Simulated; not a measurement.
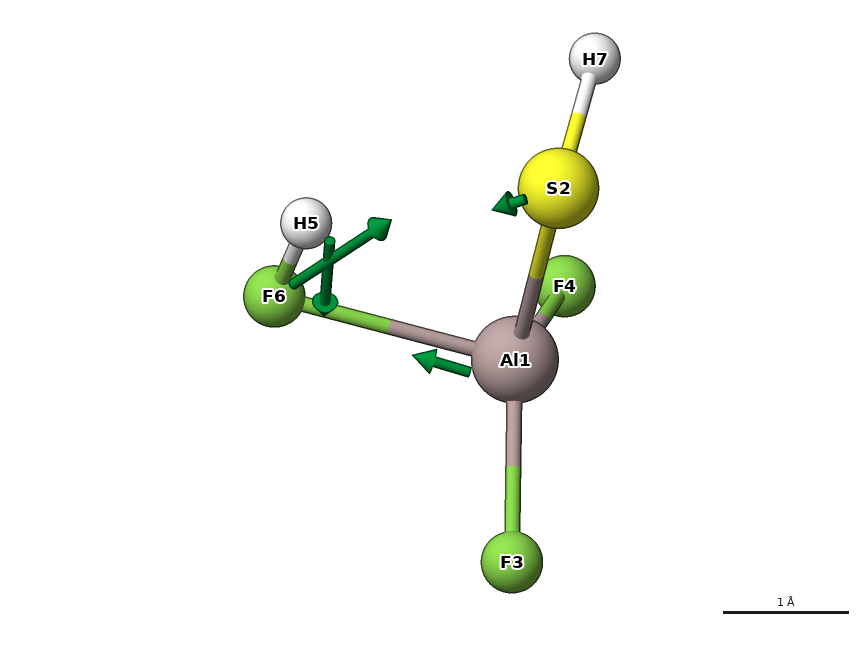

Arrows show the forces on the atoms, 2 Å of arrow for 1 eV/Å; forces under a tenth of the largest aren't drawn. Level of theory: PBE0-D4/def2-SVP.

> On which atom is the force largest, and how large is it?

On F6: 0.62 eV/Å.

> Which bond do the forces act along most?

H5–F6, now 0.987 Å: the forces pull its atoms together, so a first step downhill shortens it.

List the force components in the frame of the picture (x right, y up, z towards the viewer), in eV/Å.

| atom | Fx | Fy | Fz |
| --- | --- | --- | --- |
| Al1 | −0.24 | 0.07 | 0.03 |
| S2 | −0.14 | −0.05 | −0.05 |
| F3 | 0.00 | 0.02 | 0.01 |
| F4 | −0.01 | 0.00 | 0.00 |
| H5 | −0.02 | −0.31 | −0.36 |
| F6 | 0.40 | 0.26 | 0.39 |
| H7 | 0.00 | 0.00 | −0.01 |

The PBE0-D4/def2-SVP run behind this (7 atoms in its input) took 29 s (wall time) on 4 threads of Arm Neoverse V1. The host was shared, so the time is rough. The program was a development build.
